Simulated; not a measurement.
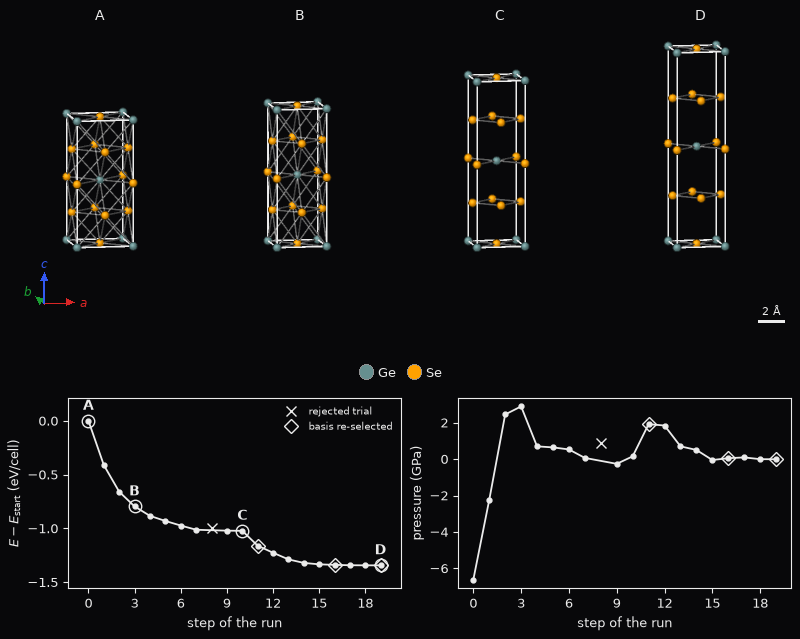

Frames of a relaxation of crystalline GeSe₃ (built on the TiAl3 (D0_22)_139 type) (coarse preliminary run), marked on the history of the run. A ball-and-stick model of the conventional cell (2 times the calculation's cell), seen slightly off an axis. Lengths and directions refer to the drawn axes.

Case: TiAl3 (D0_22) type (I4/mmm, No. 139).

These are results of an electronic-structure code, DFT PBE, scalar-relativistic, plane waves, PAW, not measurements. Set-up: plane-wave cutoff 420 eV; k-point mesh 6 × 6 × 6; occupations gaussian; smearing width 0.1 eV; no spin polarisation; cell and atoms relaxed; force threshold 0.04 eV/Å; at most 70 steps.

**What happens along the run?**

The atoms keep their places relative to the cell (all moves are under 0.005 Å). Cell: a = b 4.421 → 3.787 Å (−14.4 %), c 9.876 → 15.234 Å (+54.3 %). Volume +13.1 %. Near-neighbour distances that change, for instance: Ge–Se 3.314 → 4.253 Å, Se–Se 3.314 → 4.253 Å, Se–Se 3.126 → 2.677 Å, Ge–Se 3.126 → 2.677 Å. The space group stays I4/mmm (No. 139). After 15 accepted moves (19 points after the start) the energy has fallen by 1.343 eV per cell of the calculation. All forces vanish by symmetry, so only the cell relaxes. The pressure goes from −6.63 to −0.01 GPa. The line search rejected the trial step at point 8 of the run, counted from 0. The SCF was repeated 3 times at an unchanged geometry on a basis and grid sized afresh for the cell, which shifted the energy by 0.138 eV per cell of the calculation at most. Cost: 3.4 min on 1 thread of Intel(R) Xeon(R) Platinum 8259CL CPU @ 2.50GHz (Skylake/Cascade Lake), with other jobs on the host, peak memory 0.59 GiB. Energy changes below include the shifts from bases selected anew. From step 0 to 3: volume −14.5 %, energy −0.796 eV per cell of the calculation. From step 3 to 10: volume +12.3 %, energy −0.227 eV per cell of the calculation. From step 10 to 19: volume +17.9 %, energy −0.321 eV per cell of the calculation.

| step | E − E(0), meV/atom | pressure, GPa | volume, Å³/atom | note |
| --- | --- | --- | --- | --- |
| 0 | 0.00 | -6.63 | 24.131 |  |
| 1 | -103.02 | -2.24 | 21.782 |  |
| 2 | -164.83 | 2.45 | 20.444 |  |
| 3 | -198.88 | 2.89 | 20.620 |  |
| 4 | -220.79 | 0.70 | 21.582 |  |
| 5 | -232.63 | 0.64 | 22.053 |  |
| 6 | -243.24 | 0.53 | 22.547 |  |
| 7 | -253.04 | 0.06 | 23.026 |  |
| 8 | -250.03 | 0.88 | 23.118 | rejected |
| 9 | -255.15 | -0.26 | 23.227 |  |
| 10 | -255.52 | 0.15 | 23.164 |  |
| 11 | -289.98 | 1.92 | 23.164 | same geometry, new basis |
| 12 | -306.47 | 1.84 | 23.688 |  |
| 13 | -321.85 | 0.70 | 24.736 |  |
| 14 | -330.12 | 0.50 | 25.552 |  |
| 15 | -333.38 | -0.05 | 26.533 |  |
| 16 | -334.69 | 0.05 | 26.533 | same geometry, new basis |
| 17 | -335.49 | 0.09 | 26.924 |  |
| 18 | -335.71 | 0.00 | 27.303 |  |
| 19 | -335.76 | -0.01 | 27.303 | same geometry, new basis |
